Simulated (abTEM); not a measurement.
# High-resolution microscope picture of GeSe along [110]

GeSe in the cubic space group Fm3̄m, with a = 5.622 Å. Simulated picture (abTEM, multislice) for a parallel beam of 200 keV electrons through 16 Å of crystal, with a spherical aberration of −8.0 µm and a 35 mrad aperture. Underfocus counts as positive. On the right, the intensity at the marked columns in five pictures at separate settings of the focus.

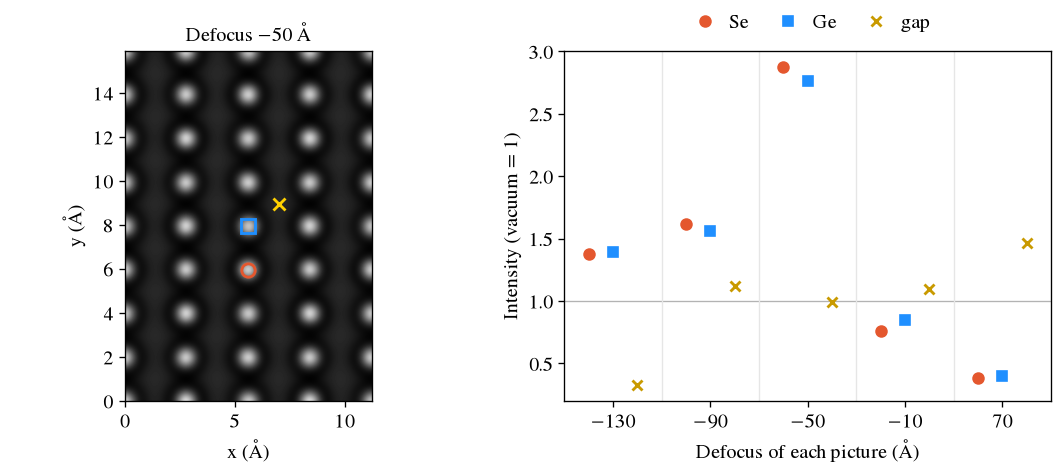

The Se column is dark at a defocus of 70 Å (0.38 of the vacuum level) and bright at −50 Å (2.88). So a spot's brightness alone doesn't tell whether an atom sits there. In the picture shown, the darkest of these places is the gap between the columns (0.99) and the brightest the Se column (2.88). The structure is taken as given: this run doesn't tell whether it is the form that the compound takes at room conditions.

The run (abTEM, HRTEM image, GeSe) took 4 s on 1 thread of Arm Neoverse V2, shared host.
